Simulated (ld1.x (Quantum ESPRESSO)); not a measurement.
**Lutetium: generating and testing a PAW potential**

Do these settings give a usable potential? It is generated, then checked for transferability, scattering, ghosts and hardness.

Program: ld1.x (Quantum ESPRESSO) 7.5. Reference atom: PBE, scalar-relativistic, spherical and spin-unpolarised. All values are calculated.

## Step 1: The atom and the settings

The settings as typed:

```json
{"element": "lutetium (Lu, Z = 71)", "type": "PAW", "frozen core": "[Kr] 4d10", "valence charge": "25", "reference configuration": "4f14 5s2 5p6 5d1 6s2 6p0", "partial waves": "5s (bound): rcut 1.60, rcutus 2.05 bohr; 6s (bound): rcut 1.60, rcutus 2.05 bohr; 5p (bound): rcut 1.85, rcutus 1.95 bohr; 6p (bound, empty): rcut 1.85, rcutus 1.95 bohr; 5d (bound): rcut 2.95, rcutus 3.15 bohr; 5d channel at 0.65 Ry: rcut 2.95, rcutus 3.15 bohr; 4f (bound): rcut 1.15, rcutus 1.20 bohr; 4f channel at 3.85 Ry: rcut 1.15, rcutus 1.20 bohr", "local potential": "all-electron potential smoothed inside 1.90 bohr (lloc = -1)", "core correction": "a·sin(br)/r model core, default radius (core density twice the valence density)", "augmentation charge": "PSQ, inside the norm-conserving radii"}
```

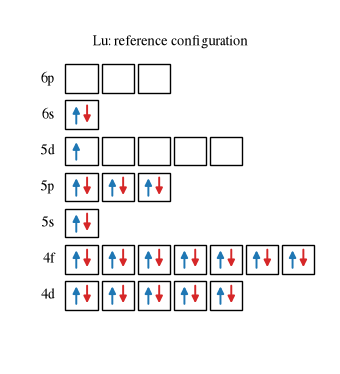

The outer shells as boxes. The arrows follow Hund's rule for the drawing; the calculation itself is spin-unpolarised.

The nodes and maxima of the atom's own shells, from an earlier all-electron run, set the scale for the radii.

All-electron outer shells of the reference configuration (PBE, scalar-relativistic, ld1.x):

| shell | level (eV) | outermost node (bohr) | outermost maximum (bohr) |
| --- | --- | --- | --- |
| 4p | -358.18 | 0.25 | 0.47 |
| 4d | -191.92 | 0.23 | 0.48 |
| 5s | -61.06 | 0.57 | 1.04 |
| 5p | -31.66 | 0.61 | 1.19 |
| 4f | -9.62 | – | 0.47 |
| 6s | -4.66 | 1.41 | 3.08 |
| 5d | -1.75 | 0.68 | 1.84 |
| 6p | -1.34 | 1.73 | 4.26 |

## Step 2: Generating the potential

The input, Lu.in:

```
 &input
   title='Lu', zed=71., rel=1, dft='PBE', iswitch=3,
   config='[Xe] 4f14 5d1 6s2 6p0',
   nld=4, rlderiv=3.40, eminld=-6.0, emaxld=5.0, deld=0.02
 /
 &inputp
   pseudotype=3, lpaw=.true., tm=.true., lloc=-1, rcloc=1.90,
   nlcc=.true.,
   which_augfun='PSQ', rmatch_augfun_nc=.true.,
   file_pseudopw='Lu.UPF', file_wfcaegen='ae.wfc', file_wfcncgen='nc.wfc', file_beta='beta', file_chi='chi', file_wfcusgen='us.wfc'
 /
8
5S  1  0   2.00   0.00  1.60  2.05  0.0
6S  2  0   2.00   0.00  1.60  2.05  0.0
5P  2  1   6.00   0.00  1.85  1.95  0.0
6P  3  1   0.00   0.00  1.85  1.95  0.0
5D  3  2   1.00   0.00  2.95  3.15  0.0
5D  3  2   0.00   0.65  2.95  3.15  0.0
4F  4  3  14.00   0.00  1.15  1.20  0.0
4F  4  3   0.00   3.85  1.15  1.20  0.0
 &test
   configts(1)='4f14 5s2 5p6 5d1 6s2 6p0'
 /
```

On the command line:

```
ld1.x < Lu.in > Lu.out
```

What the program wrote to Lu.out (without the banner and most projector matrices):

```text
     Program LD1 v.7.5
     --------------------------- All-electron run ----------------------------

     Lu
     scalar relativistic calculation

     atomic number is 71.00
     dft =PBE   lsd =0 sic =0 latt =0  beta=0.20 tr2=1.0E-14
     Exchange-correlation= PBE
                           (   1   4   3   4   0   0   0)
     mesh =1271 r(mesh) = 100.71756 a.u. xmin = -7.00 dx = 0.01250
     1 Ry =  13.60569312 eV, c = 137.03599908

     n l     nl                  e(Ry)          e(Ha)          e(eV)
     1 0     1S 1( 2.00)     -4648.5360     -2324.2680    -63246.5547
     2 0     2S 1( 2.00)      -791.2845      -395.6422    -10765.9736
     2 1     2P 1( 6.00)      -696.0548      -348.0274     -9470.3078
     3 0     3S 1( 2.00)      -179.3236       -89.6618     -2439.8215
     3 1     3P 1( 6.00)      -150.7516       -75.3758     -2051.0794
     4 0     4S 1( 2.00)       -35.6988       -17.8494      -485.7065
     4 1     4P 1( 6.00)       -26.3256       -13.1628      -358.1779
     3 2     3D 1(10.00)      -116.4756       -58.2378     -1584.7315
     5 0     5S 1( 2.00)        -4.4877        -2.2439       -61.0585
     5 1     5P 1( 6.00)        -2.3270        -1.1635       -31.6611
     4 2     4D 1(10.00)       -14.1055        -7.0527      -191.9148
     4 3     4F 1(14.00)        -0.7073        -0.3537        -9.6238
     5 2     5D 1( 1.00)        -0.1286        -0.0643        -1.7493
     6 0     6S 1( 2.00)        -0.3424        -0.1712        -4.6591
     6 1     6P 1( 0.00)        -0.0988        -0.0494        -1.3448

     final scf error:  8.3E-15 reached in  37 iterations

     Etot =  -29126.697660 Ry,  -14563.348830 Ha, -396288.910042 eV

     Ekin =   31830.985536 Ry,   15915.492768 Ha,  433082.621009 eV
     Encl =  -71781.075823 Ry,  -35890.537911 Ha, -976631.289685 eV
     Eh   =   11423.681959 Ry,    5711.840979 Ha,  155427.111063 eV
     Exc  =    -600.289331 Ry,    -300.144666 Ha,   -8167.352428 eV

     normalization and overlap integrals

     s(1S/1S) =  1.000000  <r> =   0.0193  <r2> =    0.0005  r(max) =   0.0121
     s(2S/2S) =  1.000000  <r> =   0.0818  <r2> =    0.0079  r(max) =   0.0689
     s(2P/2P) =  1.000000  <r> =   0.0729  <r2> =    0.0065  r(max) =   0.0564
     s(3S/3S) =  1.000000  <r> =   0.2126  <r2> =    0.0517  r(max) =   0.1969
     s(3P/3P) =  1.000000  <r> =   0.2123  <r2> =    0.0523  r(max) =   0.1920
     s(4S/4S) =  1.000000  <r> =   0.4779  <r2> =    0.2579  r(max) =   0.4437
     s(4P/4P) =  1.000000  <r> =   0.5078  <r2> =    0.2935  r(max) =   0.4664
     s(3D/3D) =  1.000000  <r> =   0.1925  <r2> =    0.0434  r(max) =   0.1572
     s(5S/5S) =  1.000000  <r> =   1.1711  <r2> =    1.5453  r(max) =   1.0380
     s(5P/5P) =  1.000000  <r> =   1.3946  <r2> =    2.2180  r(max) =   1.1910
     s(4D/4D) =  1.000000  <r> =   0.5475  <r2> =    0.3481  r(max) =   0.4782
     s(4F/4F) =  1.000000  <r> =   0.7246  <r2> =    0.7011  r(max) =   0.4664
     s(5D/5D) =  1.000000  <r> =   2.9304  <r2> =   11.0633  r(max) =   1.8447
     s(6S/6S) =  1.000000  <r> =   3.6444  <r2> =   15.1664  r(max) =   3.0797
     s(6P/6P) =  1.000000  <r> =   5.3952  <r2> =   33.9240  r(max) =   4.2623

     ------------------------ End of All-electron run ------------------------

     --------------------- Generating PAW atomic setup --------------------

      Generating local potential from pseudized AE potential:
      Matching radius rcloc =   1.9000

      Local pseudo, rcloc= 1.891 Estimated cut-off energy=     7.00 Ry

      Computing core charge for nlcc:

       r > 0.57 : true rho core
       r < 0.57 : rho core = a sin(br)/r    a= 102.04  b=   4.32

      Integrated core pseudo-charge :  20.64
      Wfc-us  5S rcutus= 2.039  Estimated cut-off energy=    13.52 Ry
      Wfc-us  6S rcutus= 2.039  Estimated cut-off energy=    27.48 Ry
      Wfc-us  5P rcutus= 1.939  Estimated cut-off energy=    22.14 Ry
      Wfc-us  6P rcutus= 1.939  Estimated cut-off energy=    38.23 Ry
      Wfc-us  5D rcutus= 3.118  Estimated cut-off energy=    11.76 Ry
      Wfc-us  5D rcutus= 3.118  Estimated cut-off energy=    20.37 Ry
      Wfc-us  4F rcutus= 1.206  Estimated cut-off energy=   109.72 Ry
      Wfc-us  4F rcutus= 1.206  Estimated cut-off energy=    93.81 Ry

     Required augmentation: PSQ   radius:    3.150000

     Q pseudized with Bessel functions
     Expected ecutrho=     450.3319 due to l1=  3   l2=  3

     Estimated PAW energy =-1079.837293 Ryd

     The PAW screened D coefficients
     3.92845     3.11517     0.00000     0.00000     0.00000     0.00000
     0.00000     0.00000
     3.11517     1.60655     0.00000     0.00000     0.00000     0.00000
     0.00000     0.00000
     0.00000     0.00000     0.56973     0.27054     0.00000     0.00000
     0.00000     0.00000
     0.00000     0.00000     0.27054     0.06299     0.00000     0.00000
     0.00000     0.00000
     0.00000     0.00000     0.00000     0.00000    -0.09159     0.04759
     0.00000     0.00000
     0.00000     0.00000     0.00000     0.00000     0.04759    -0.02368
     0.00000     0.00000
     0.00000     0.00000     0.00000     0.00000     0.00000     0.00000
    -4.82532    -0.06038
     0.00000     0.00000     0.00000     0.00000     0.00000     0.00000
    -0.06038     0.75253

     The PAW descreened D coefficients (US)
    -0.88888    -0.30016     0.00000     0.00000     0.00000     0.00000
     0.00000     0.00000
    -0.30016    -0.97679     0.00000     0.00000     0.00000     0.00000
     0.00000     0.00000
     0.00000     0.00000     0.22524    -0.50172     0.00000     0.00000
     0.00000     0.00000
     0.00000     0.00000    -0.50172    -0.22582     0.00000     0.00000
     0.00000     0.00000
     0.00000     0.00000     0.00000     0.00000     2.29962     1.36449
     0.00000     0.00000
     0.00000     0.00000     0.00000     0.00000     1.36449    -0.93749
     0.00000     0.00000
     0.00000     0.00000     0.00000     0.00000     0.00000     0.00000
     4.14056     4.79352
     0.00000     0.00000     0.00000     0.00000     0.00000     0.00000
     4.79352     3.99482

     ------------------- End of pseudopotential generation -------------------

     [... the all-electron block is printed once more ...]


     Computing logarithmic derivative in   3.38241
     Computing logarithmic derivative in   3.38241
     Computing the partial wave expansion
     R is outside the sphere for l=    0 j= 0.00
     R is outside the sphere for l=    0 j= 0.00
     R is outside the sphere for l=    1 j= 0.00
     R is outside the sphere for l=    1 j= 0.00
     R is outside the sphere for l=    2 j= 0.00
     R is outside the sphere for l=    2 j= 0.00
     R is outside the sphere for l=    3 j= 0.00
     R is outside the sphere for l=    3 j= 0.00

     ---------------------- Testing the pseudopotential ----------------------

     Lu
     scalar relativistic calculation

     atomic number is 71.00   valence charge is 25.00
     dft = SLA  PW   PBX  PBC   lsd =0 sic =0 latt =0  beta=0.20 tr2=1.0E-14
     mesh =1271 r(mesh) = 100.71756 xmin = -7.00 dx = 0.01250

     n l     nl             e AE (Ry)        e PS (Ry)    De AE-PS (Ry)
     4 3     4F   1(14.00)       -0.70733       -0.70721       -0.00012
     1 0     5S   1( 2.00)       -4.48772       -4.48762       -0.00009
     2 1     5P   1( 6.00)       -2.32704       -2.32697       -0.00008
     3 2     5D   1( 1.00)       -0.12857       -0.12855       -0.00002
     2 0     6S   1( 2.00)       -0.34244       -0.34242       -0.00001
     3 1     6P   1( 0.00)       -0.09884       -0.09884       -0.00000

     eps = 6.9E-15  iter = 16

     Etot =  -29126.697660 Ry,  -14563.348830 Ha, -396288.910042 eV
     Etotps = -1079.837296 Ry,    -539.918648 Ha,  -14691.934871 eV

     Ekin =     984.119003 Ry,     492.059501 Ha,   13389.621150 eV
     Encl =   -1992.734969 Ry,    -996.367484 Ha,  -27112.540461 eV
     Ehrt =     529.068235 Ry,     264.534118 Ha,    7198.340053 eV
     Ecxc =    -600.289565 Ry,    -300.144783 Ha,   -8167.355612 eV
     (Ecc =     -75.140422 Ry,     -37.570211 Ha,   -1022.337521 eV)

     ---------------------- End of pseudopotential test ----------------------
```

Wall time 3.4 s (1 thread of Neoverse-V1, shared host). This counts the later configuration tests of the new file too.

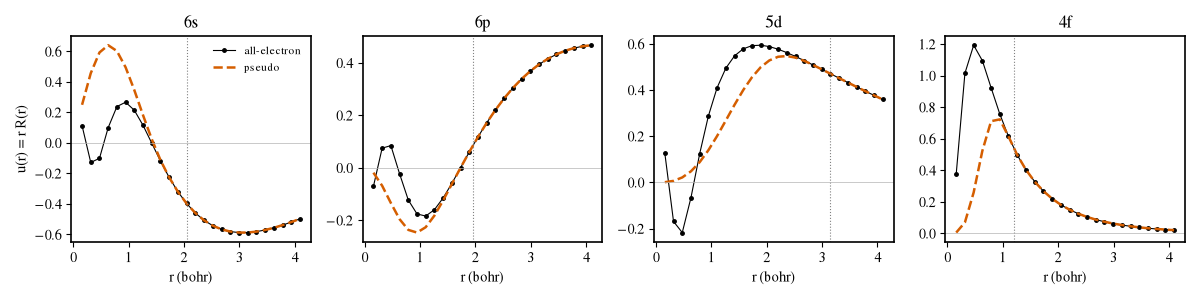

All-electron and pseudo partial waves (6s, 6p, 5d, 4f), with the matching radii dotted. The curves join 26 sampled radii, too few to resolve the innermost nodes.

(Continued in part 2 of 2.)
